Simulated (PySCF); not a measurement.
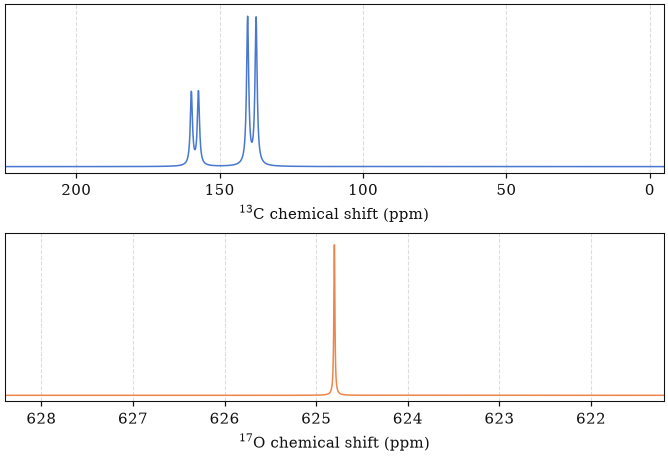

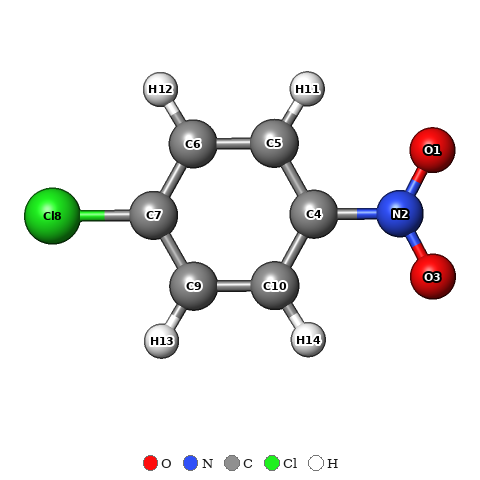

Spectrum and numbered structure of C₆H₄ClNO₂, SMILES O=[N+]([O-])c1ccc(Cl)cc1. GIAO shifts, ωB97X-D/pcSseg-2, PySCF 2.14.0, at a PBE0-D3(BJ)/def2-TZVP geometry (no frequency check), against TMS for ¹³C and H₂O for ¹⁷O computed at the same level (¹⁷O: a single water molecule, while the usual scale starts at liquid water and gives values some tens of ppm lower). Gas phase, fully decoupled, line heights follow the number of nuclei, widths are arbitrary (no quadrupolar broadening); values of one conformer, averaged over methyl-type rotors and exact or near symmetry; other conformers aren't averaged in.

### Assign the ¹³C signals to the numbered atoms.

| δ (ppm) | nuclei | atoms |
| --- | --- | --- |
| 159.9 | 1 | C7 |
| 157.4 | 1 | C4 |
| 140.3 | 2 | C6, C9 |
| 137.3 | 2 | C5, C10 |

### Where does the ¹⁷O line lie?

At 624.8 ppm (O1 and O3).

The wB97X-D/pcSseg-2 NMR shielding run behind this (14 atoms in its input) took 3.4 min of wall time on 2 threads of AMD EPYC, with a peak memory of 3.5 GiB. The host was shared with other jobs, which can slow a run.
